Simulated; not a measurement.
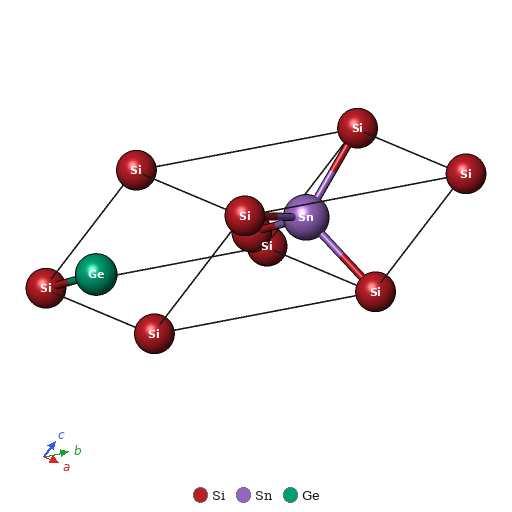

System: Si₂SnGe, space group R3m (No. 160) (cell built by us, not taken from a database). The picture shows the cell.

The given structure:
```yaml
crystal:
  lattice:
    - [2.06484, 1.19214, 6.76254]
    - [-2.06484, 1.19214, 6.76254]
    - [0.00000, -2.38428, 6.76254]
  atoms:
    - { symbol: Si, position: [0.00520, 0.00520, 0.00520] }
    - { symbol: Si, position: [0.49530, 0.49530, 0.49530] }
    - { symbol: Sn, position: [0.62469, 0.62469, 0.62469] }
    - { symbol: Ge, position: [0.12481, 0.12481, 0.12481] }
```

Calculation: elastic stress-strain coefficients at zero temperature from small strains of the given cell, Voigt order xx yy zz yz xz xy, Cartesian axes of the cell vectors; plane waves with PAW datasets, Γ-centred k mesh. Level: PBE, no spin polarisation.

wave cutoff 420 eV; k mesh 12×12×12; occupations Fermi–Dirac; smearing width 0.15 eV; ions clamped; strain amplitude 0.005.

What does the calculation give for the Young's modulus as a function of direction in the xy, xz and yz planes?

Over all directions E runs from 80 to 159 GPa, a ratio of 1.99. E is 123 GPa along x, 123 GPa along y and 159 GPa along z, and 85 GPa along the body diagonal x + y + z. The Hill averages are K = 62 GPa and G = 51 GPa with the ions clamped, Poisson's ratio 0.17; K/G = 1.20, below Pugh's empirical 1.75, a sign of brittle behaviour.

Stiffness matrix C (GPa), Voigt order:
|  | xx | yy | zz | yz | xz | xy |
| --- | --- | --- | --- | --- | --- | --- |
| xx | 141.6 | 27.0 | 14.5 | −19.6 | 0.0 | 0.0 |
| yy | 27.0 | 141.6 | 14.5 | 19.6 | 0.0 | 0.0 |
| zz | 14.5 | 14.5 | 161.5 | 0.0 | 0.0 | 0.0 |
| yz | −19.6 | 19.6 | 0.0 | 45.8 | 0.0 | 0.0 |
| xz | 0.0 | 0.0 | 0.0 | 0.0 | 45.8 | −19.6 |
| xy | 0.0 | 0.0 | 0.0 | 0.0 | −19.6 | 57.3 |

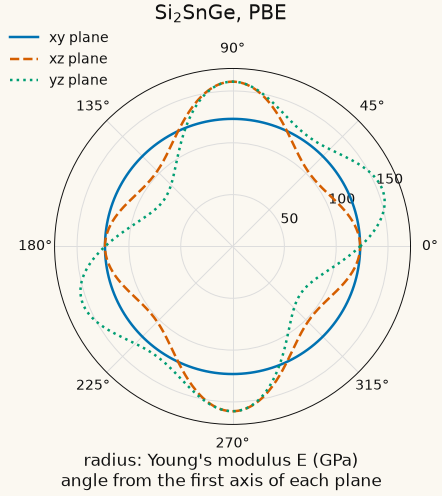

Note: metal sensitive to the k mesh.

Timing: the PBE elastic-constant run behind this (4 atoms in its input) took 1.8 min on 2 threads of AMD EPYC 9R45 (Zen 5), with a peak memory of 1.4 GiB. Launch command: `dft run input.yaml --threads 2 --pin off --max-ram 6144MiB --backend cpu --events-out ev --progress --plain --runs-dir out`. The host was shared with other jobs. The program was a development build.
